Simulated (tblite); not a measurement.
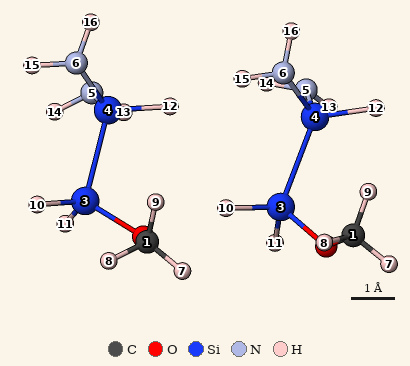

Two geometries of CH10N2OSi2, drawn at one scale. One is the start of a relaxation, the other its converged end. A ball-and-stick model, seen from a free direction.

The calculation used GFN2-xTB geometry optimisation, gas phase (tblite). 

Question: Which geometry has the lower energy?

Answer: The right one is the relaxed one. The atom that moves furthest after the best rigid fit is an H atom (0.70 Å). By element the largest moves are H 0.70 Å, O 0.60 Å, Si 0.27 Å, N 0.24 Å, C 0.16 Å. Some distances before and after: O–Si 1.698 → 1.627 Å, N–Si 1.806 → 1.740 Å, Si–Si 2.244 → 2.306 Å, H–N 1.050 → 1.007 Å. Bond angles that change, for instance: O–Si–H 110.7° → 96.8°, C–O–Si 114.5° → 128.1°, Si–N–H 104.9° → 118.2°. Groups turn about O–Si by about 40°, C–O by about 25°. After 104 geometry steps the energy has fallen by 64.8 kJ/mol.

Time and hardware: the GFN2-xTB geometry optimisation behind this (16 atoms in its input) took 0.52 s of wall time on one thread of Arm Neoverse V2, with a peak memory of 0.18 GiB. The host was shared with other jobs, which can slow a run.
